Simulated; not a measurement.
## Single-point calculation, with input and output: Ga3Sb2P (part 1 of 2)

Ga3Sb2P (P3m1, 6 atoms in the cell), computed with DFT, HSE06, plane waves, PAW, no spin polarisation (unnamed code).

The structure was built on a prototype by a generator; it need not be a known phase. The geometry comes from this level: r2SCAN.

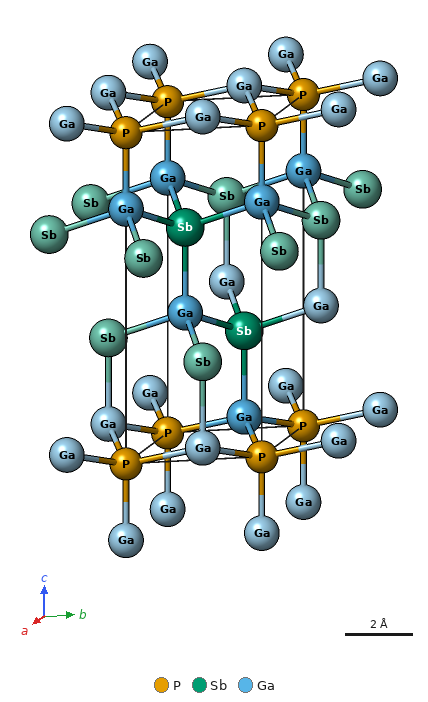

Figure 1. The structure as given in the input (ball-and-stick view of the cell of the calculation, seen slightly off an axis; neighbours outside the cell are drawn fainter). Near neighbours in the crystal (not all of them lie inside the picture): P has 4 Ga at 2.36 to 2.51 Å; Sb has 4 Ga at 2.60 to 2.66 Å; Ga has 3 P at 2.51 Å and 1 Sb at 2.66 Å; Ga has 4 Sb at 2.60 to 2.64 Å; Ga has 1 P at 2.36 Å and 3 Sb at 2.60 Å.

The input:
```yaml
crystal:
  lattice:
    - [4.1866213399, 0.0, 0.0]
    - [-2.09331067, 3.6257204364, 0.0]
    - [0.0, 0.0, 10.244923102]
  atoms:
    - { symbol: P, position: [0.0, 0.0, -0.0008186347] }
    - { symbol: Sb, position: [0.3333333333, 0.6666666667, 0.3243879681] }
    - { symbol: Sb, position: [0.6666666667, 0.3333333333, 0.6748813494] }
    - { symbol: Ga, position: [0.3333333333, 0.6666666667, 0.0648529642] }
    - { symbol: Ga, position: [0.6666666667, 0.3333333333, 0.4176600034] }
    - { symbol: Ga, position: [0.0, 0.0, 0.7690363498] }
kpoints:
  mp_grid: { grid: [6, 6, 2] }
  band_path:
    path:
      - [0.0, 0.0, 0.0]
      - [0.5, 0.0, 0.0]
      - [0.3333333333, 0.3333333333, 0.0]
      - [0.0, 0.0, 0.5]
      - [0.5, 0.0, 0.5]
      - [0.3333333333, 0.3333333333, 0.5]
    npoints: 1
hamiltonian:
  xc: hse06
scf:
  occupations: { method: fermi_dirac, width: 0.02 }
  n_extra_bands: 5
output:
  forces: true
  stress: true
  eigenvalues: true
```

Run as:
```bash
dft run input.yaml --threads 4 --pin off --max-ram 6451MiB --backend cpu --events-out ev --progress --plain --runs-dir out
```

What the program printed:
```
Warning: output.stress: scf.convergence.dr2_threshold = 1e-7 eV (the SCF's general default) is looser than the 6e-10 eV advised for a printed stress (1e-10 eV for each atom of the cell: 6). What an SCF threshold leaves in a stress goes as its square root, and in the free energy as the threshold itself, and one threshold admits the most on a small cell: of the crystals measured, under no hybrid functional and no lock of the moments, on runs that ended without the residual-converged pass, on stresses that held no estimate of that error, the worst erred by over 100 MPa in a component at 1e-7 eV an atom and by under 5 at 1e-10. Set scf.convergence.dr2_threshold to 6e-10 eV or tighter. The threshold is an SCF's pass mark: one that does not reach it within its budget of iterations ends unconverged, or closes short of it on a stop that the run arms, and scf.convergence.dr2_threshold's page says what that costs each kind of run
Warning: output.stress: scf.exx.energy_threshold = 1e-6 eV is looser than the 6e-8 eV advised for a stress under a hybrid functional (1e-8 eV for each atom of the cell: 6). Every SCF of the exchange loop can meet its threshold on dr2 while the loop round them stops early: no threshold on dr2 bounds what that leaves in the stress. Set scf.exx.energy_threshold to 6e-8 eV or tighter. The threshold is the loop's pass mark: a loop that does not reach it within its budget of cycles ends unconverged, and scf.exx.energy_threshold's page has the law
scf.n_extra_bands = 5 over 37 filled bands (N_el = 74.0): the run solves 42 bands
Engine: dft, aarch64-unknown-linux-gnu
Pseudopotentials: kind: paw
Pseudopotential: P, paw, valence charge 5, recommended cutoff 420 eV (normal), P.paw
Pseudopotential: Sb, paw, valence charge 15, recommended cutoff 420 eV (normal), Sb.paw
Pseudopotential: Ga, paw, valence charge 13, recommended cutoff 420 eV (normal), Ga.paw
Functional definition: HSE06
  parameter a = 0.25
  parameter omega = 0.11/bohr
  exchange = pbe_x - a*pbe_x_sr(omega) + a*exact_x_sr(omega)
  correlation = pbe_c
Crystal: 6 atoms, lattice volume = 155.513 Å³
Basis set: ecut = 420 eV, 2981 PW (Γ), exchange–correlation on 60×60×144 points (8 copies of the dense FFT grid, shifted against one another)
Bands: 42, of which v1, the nominal top of the filled ones, is band 37 counted from 1 (36 counted from 0)
Symmetry: 6 space group operations
Space group: P3m1 (ITA 156), of the structure as read, at distance tolerance 5.4e-5 Å
k-points: 14 of 72 (time reversal used)
Non-local potential: P, projectors of the file, l = 0: 2, l = 1: 2, l = 2: 2
Non-local potential: Sb, projectors of the file, l = 0: 2, l = 1: 2, l = 2: 2, l = 3: 2
Non-local potential: Ga, projectors of the file, l = 0: 2, l = 1: 2, l = 2: 3, l = 3: 1
PAW form: soft (Blöchl's): semilocal exchange-correlation on the pseudo side does not see the compensation charge
PAW frozen core: P, regenerated for the run's functional, and the local potential with it (the file was generated under x = pbe(κ = 0.804, μ = 0.2195149727645171), c = pbe(β = 0.06672455060314922))
PAW frozen core: Sb, regenerated for the run's functional, and the local potential with it (the file was generated under x = pbe(κ = 0.804, μ = 0.2195149727645171), c = pbe(β = 0.06672455060314922))
PAW frozen core: Ga, regenerated for the run's functional, and the local potential with it (the file was generated under x = pbe(κ = 0.804, μ = 0.2195149727645171), c = pbe(β = 0.06672455060314922))
PAW one-centre angular grid: P, 110 points (default); XC on 64 Gauss nodes
PAW one-centre angular grid: Sb, 590 points (default); XC on 64 Gauss nodes
PAW one-centre angular grid: Ga, 590 points (default); XC on 64 Gauss nodes
Initial density: superposition of atomic densities (neutral atoms: chi_scale 0, normalization atom), corrected by the library's trained network
Initial wavefunctions: pseudopotential atomic-orbital guess
Functional: x = pbe(κ = 0.804, μ = 0.2195149727645171), c = pbe(β = 0.06672455060314922), warm-up for x = pbe(κ = 0.804, μ = 0.2195149727645171) + 0.25 (exact − pbe) at short range (hse, ω = 0.20786987370883472 Å⁻¹), c = pbe(β = 0.06672455060314922); HSE06 as pw.x's `hse` composes it (authors' and Libxc's form: `xc: wpbeh`)
SCF iter   1: F=—  HF=-25074.753297 eV  |F-HF|=—  |Δ(HF+E_count)|=         —  Δρ=1.67e-3  dr2=1.54e-2  ethr=1.77e-3  ⟨swp⟩=7.0  Hψ=2339  notcnv=0
preconditioner: auto → none  [insulator: Δε(μ)=0.125 eV  Ē_g=13.049 eV  σ=0.020 eV  W_gap=0.91  n_scr=36 (ndim 8)  ℏωp=21.9 eV  f_vac=0.060  D(μ)=0.16/eV (n_scr^D=0)]
SCF iter   2: F=—  HF=-25074.758194 eV  |F-HF|=—  |Δ(HF+E_count)|=   4.90e-3  Δρ=1.49e-3  dr2=3.28e-2  ethr=2.08e-5  ⟨swp⟩=6.1  Hψ=1983  notcnv=0  defer=6
SCF iter   3: F=—  HF=-25074.753157 eV  |F-HF|=—  |Δ(HF+E_count)|=   5.04e-3  Δρ=4.98e-4  dr2=2.36e-3  ethr=2.08e-5  ⟨swp⟩=6.5  Hψ=1559  notcnv=0  defer=9
iter 4 solved again at ethr=1.24e-7 eV; its pass at ethr=3.18e-6 eV (dr2=9.16e-5 eV) is discarded
SCF iter   4: F=—  HF=-25074.752953 eV  |F-HF|=—  |Δ(HF+E_count)|=   2.04e-4  Δρ=2.17e-4  dr2=9.43e-5  ethr=1.24e-7  ⟨swp⟩=4.1  Hψ=2759  notcnv=0
SCF iter   5: F=—  HF=-25074.753020 eV  |F-HF|=—  |Δ(HF+E_count)|=   6.63e-5  Δρ=7.98e-5  dr2=4.46e-5  ethr=1.24e-7  ⟨swp⟩=3.9  Hψ=1325  notcnv=0
SCF iter   6: F=—  HF=-25074.753021 eV  |F-HF|=—  |Δ(HF+E_count)|=   9.65e-7  Δρ=4.32e-5  dr2=9.24e-6  ethr=6.03e-8  ⟨swp⟩=4.1  Hψ=1245  notcnv=0
SCF iter   7: F=—  HF=-25074.753022 eV  |F-HF|=—  |Δ(HF+E_count)|=   1.56e-6  Δρ=2.28e-5  dr2=9.60e-7  ethr=1.25e-8  ⟨swp⟩=3.2  Hψ=1196  notcnv=0
SCF iter   8: F=-25074.753023 eV  HF=-25074.753023 eV  |F-HF|=4.02e-8  |Δ(HF+E_count)|=   1.03e-6  Δρ=7.49e-6  dr2=7.33e-8  ethr=1.30e-9  ⟨swp⟩=4.1  Hψ=1576  notcnv=0
SCF 1 converged in 8 iterations: F = -25074.753023 eV  dr2 = 7.33e-8
  greatest PAW one-centre occupation: 0.995 electrons in one spin orbital (limit 2), on the Sb atom at site 1 (counted from 0), in its partial waves of l = 2
Initial density: handed on by an earlier stage of this run
Initial wavefunctions: those handed on with the density
Functional: x = pbe(κ = 0.804, μ = 0.2195149727645171) + 0.25 (exact − pbe) at short range (hse, ω = 0.20786987370883472 Å⁻¹), c = pbe(β = 0.06672455060314922); HSE06 as pw.x's `hse` composes it (authors' and Libxc's form: `xc: wpbeh`)
Exchange kernel: α = 0.2500, screened, ω = 0.2079 Å⁻¹, Wigner–Seitz truncation, v(0) = 1046.4490 eV·Å³, q-mesh 6×6×2, nearest image of the exchange supercell L = 20.49 Å, pair-density grid 18×18×45, without the augmentation charges, whose exchange is taken in its separable form by FFT convolution over the k-point mesh (sized by the pseudopotential files, 25×25×72 at the most), smooth part of the exact exchange by density-matrix convolution
Frozen-core exchange: fock
iter 1 solved again at ethr=5.85e-5 eV; its pass at ethr=1.00e-1 eV (dr2=4.33e-2 eV) is discarded
SCF iter   1: F=—  HF=-25085.497839 eV  |F-HF|=—  |Δ(HF+E_count)|=         —  Δρ=1.20e-2  dr2=9.43e-2  ethr=5.85e-5  ⟨swp⟩=5.0  Hψ=3378  notcnv=0
eigensolver tolerance schedule calibrated: the retry pair's looser diagonalisation under-reported the residual by θ = 0.49 (0.15/decade); ethr = c·dr2/N_el runs at the constant in force after the calibration composes with the one it found (an armed cap, an earlier calibration), c = 4.3e-2
preconditioner: auto → none  [insulator: Δε(μ)=0.311 eV  Ē_g=15.590 eV  σ=0.020 eV  W_gap=0.52  n_scr=36 (ndim 8)  ℏωp=21.9 eV  f_vac=0.053  D(μ)=0.74/eV (n_scr^D=2)]
SCF iter   2: F=—  HF=-25085.456690 eV  |F-HF|=—  |Δ(HF+E_count)|=   4.11e-2  Δρ=2.69e-3  dr2=2.29e-2  ethr=4.95e-5  ⟨swp⟩=4.6  Hψ=1927  notcnv=0
SCF iter   3: F=—  HF=-25085.455207 eV  |F-HF|=—  |Δ(HF+E_count)|=   1.48e-3  Δρ=2.03e-3  dr2=1.55e-2  ethr=8.29e-6  ⟨swp⟩=4.9  Hψ=1920  notcnv=0
SCF iter   4: F=—  HF=-25085.483358 eV  |F-HF|=—  |Δ(HF+E_count)|=   2.82e-2  Δρ=2.58e-3  dr2=5.06e-3  ethr=7.11e-6  ⟨swp⟩=4.8  Hψ=2077  notcnv=0
SCF iter   5: F=—  HF=-25085.482388 eV  |F-HF|=—  |Δ(HF+E_count)|=   9.70e-4  Δρ=1.10e-3  dr2=1.73e-3  ethr=2.77e-6  ⟨swp⟩=3.0  Hψ=1325  notcnv=0
SCF iter   6: F=—  HF=-25085.482037 eV  |F-HF|=—  |Δ(HF+E_count)|=   3.51e-4  Δρ=2.11e-4  dr2=2.13e-4  ethr=8.53e-7  ⟨swp⟩=3.2  Hψ=1456  notcnv=0
SCF iter   7: F=—  HF=-25085.483078 eV  |F-HF|=—  |Δ(HF+E_count)|=   1.04e-3  Δρ=2.56e-4  dr2=3.40e-4  ethr=2.18e-8  ⟨swp⟩=5.4  Hψ=2061  notcnv=0
SCF iter   8: F=-25085.483005 eV  HF=-25085.483008 eV  |F-HF|=3.13e-6  |Δ(HF+E_count)|=   7.04e-5  Δρ=4.32e-5  dr2=8.61e-6  ethr=2.18e-8  ⟨swp⟩=4.9  Hψ=1795  notcnv=0
SCF 2 stopped early in 8 iterations: F = -25085.483005 eV  dr2 = 8.61e-6
  Residual-converged pass: ⟨swp⟩=4.1  Hψ=1737  notcnv=0  max |occ|·‖R‖ = 6.4e-6 eV (tolerance 6.7e-6 eV)  dr2=8.59e-6  dr2_onsite=3.95e-7  max |Δocc| = 8.1e-9
  greatest PAW one-centre occupation: 0.996 electrons in one spin orbital (limit 2), on the Sb atom at site 1 (counted from 0), in its partial waves of l = 2
hybrid outer 1: dexx = +3.382e-2 eV, tail = 1.46e-4 eV
Exchange kernel: α = 0.2500, screened, ω = 0.2079 Å⁻¹, Wigner–Seitz truncation, v(0) = 1046.4490 eV·Å³, q-mesh 6×6×2, nearest image of the exchange supercell L = 20.49 Å, pair-density grid 18×18×45, without the augmentation charges, whose exchange is taken in its separable form by FFT convolution over the k-point mesh (sized by the pseudopotential files, 25×25×72 at the most), smooth part of the exact exchange by density-matrix convolution
Frozen-core exchange: fock
SCF iter   1: F=—  HF=-25085.482499 eV  |F-HF|=—  |Δ(HF+E_count)|=         —  Δρ=4.40e-5  dr2=4.50e-6  ethr=9.87e-7  ⟨swp⟩=6.2  Hψ=1364  notcnv=0
preconditioner: auto → none  [insulator: Δε(μ)=0.312 eV  Ē_g=15.420 eV  σ=0.020 eV  W_gap=0.53  n_scr=36 (ndim 8)  ℏωp=21.9 eV  f_vac=0.054  D(μ)=0.77/eV (n_scr^D=2)]
SCF iter   2: F=—  HF=-25085.482504 eV  |F-HF|=—  |Δ(HF+E_count)|=   4.68e-6  Δρ=2.71e-5  dr2=1.71e-6  ethr=5.42e-9  ⟨swp⟩=4.8  Hψ=1764  notcnv=0  defer=1
SCF iter   3: F=—  HF=-25085.482503 eV  |F-HF|=—  |Δ(HF+E_count)|=   4.26e-7  Δρ=1.10e-5  dr2=1.55e-7  ethr=2.07e-9  ⟨swp⟩=3.1  Hψ=1217  notcnv=0
SCF iter   4: F=—  HF=-25085.482504 eV  |F-HF|=—  |Δ(HF+E_count)|=   3.16e-7  Δρ=4.28e-6  dr2=4.75e-8  ethr=1.57e-10  ⟨swp⟩=4.7  Hψ=1892  notcnv=0  defer=3
SCF iter   5: F=—  HF=-25085.482504 eV  |F-HF|=—  |Δ(HF+E_count)|=   7.63e-9  Δρ=1.21e-6  dr2=7.75e-9  ethr=5.93e-11  ⟨swp⟩=3.5  Hψ=1341  notcnv=0
SCF iter   6: F=—  HF=-25085.482504 eV  |F-HF|=—  |Δ(HF+E_count)|=   1.02e-8  Δρ=9.76e-7  dr2=4.90e-9  ethr=8.48e-12  ⟨swp⟩=5.1  Hψ=1619  notcnv=0  defer=5
SCF iter   7: F=—  HF=-25085.482504 eV  |F-HF|=—  |Δ(HF+E_count)|=  5.02e-10  Δρ=3.68e-7  dr2=2.12e-9  ethr=6.33e-12  ⟨swp⟩=4.1  Hψ=1276  notcnv=0  defer=1
SCF iter   8: F=-25085.482504 eV  HF=-25085.482504 eV  |F-HF|=3.27e-11  |Δ(HF+E_count)|=  4.11e-10  Δρ=1.44e-7  dr2=1.24e-10  ethr=2.57e-12  ⟨swp⟩=3.5  Hψ=1196  notcnv=0
SCF 3 converged in 8 iterations: F = -25085.482504 eV  dr2 = 1.24e-10
  Residual-converged pass: ⟨swp⟩=4.0  Hψ=1688  notcnv=0  max |occ|·‖R‖ = 2.7e-7 eV (tolerance 2.7e-7 eV)  dr2=1.18e-10  dr2_onsite=8.27e-12  max |Δocc| = 2.3e-12
hybrid outer 2: dexx = +3.905e-6 eV, tail = 6.04e-8 eV, Δε = 2.87e-3 eV (about 7.63e-5 eV left of the loop's levels), ΔF = 9.31e-3 eV/Å (tail 1.14e-3)
Exchange kernel: α = 0.2500, screened, ω = 0.2079 Å⁻¹, Wigner–Seitz truncation, v(0) = 1046.4490 eV·Å³, q-mesh 6×6×2, nearest image of the exchange supercell L = 20.49 Å, pair-density grid 18×18×45, without the augmentation charges, whose exchange is taken in its separable form by FFT convolution over the k-point mesh (sized by the pseudopotential files, 25×25×72 at the most), smooth part of the exact exchange by density-matrix convolution
Frozen-core exchange: fock
SCF iter   1: F=—  HF=-25085.482503 eV  |F-HF|=—  |Δ(HF+E_count)|=         —  Δρ=2.58e-6  dr2=6.23e-9  ethr=4.08e-10  ⟨swp⟩=8.3  Hψ=1517  notcnv=0
preconditioner: auto → none  [insulator: Δε(μ)=0.313 eV  Ē_g=15.419 eV  σ=0.020 eV  W_gap=0.53  n_scr=36 (ndim 8)  ℏωp=21.9 eV  f_vac=0.054  D(μ)=0.77/eV (n_scr^D=2)]
SCF iter   2: F=—  HF=-25085.482503 eV  |F-HF|=—  |Δ(HF+E_count)|=   1.67e-9  Δρ=4.56e-7  dr2=7.16e-10  ethr=7.20e-12  ⟨swp⟩=4.0  Hψ=1652  notcnv=0
SCF iter   3: F=-25085.482503 eV  HF=-25085.482503 eV  |F-HF|=1.82e-10  |Δ(HF+E_count)|=   2.98e-9  Δρ=4.03e-7  dr2=2.79e-10  ethr=1.00e-12  ⟨swp⟩=4.9  Hψ=1453  notcnv=0
SCF 4 converged in 3 iterations: F = -25085.482503 eV  dr2 = 2.79e-10
  Residual-converged pass: ⟨swp⟩=3.4  Hψ=1569  notcnv=0  max |occ|·‖R‖ = 2.6e-7 eV (tolerance 2.7e-7 eV)  dr2=2.84e-10  dr2_onsite=2.11e-11  max |Δocc| = 2.9e-13
```

Timing: the HSE06 single point behind this (6 atoms in its input) took 2.1 min of wall time on 4 threads of Arm Neoverse V2, with a peak memory of 3.3 GiB. The host was shared, so the time is rough. The unnamed code was a development build.
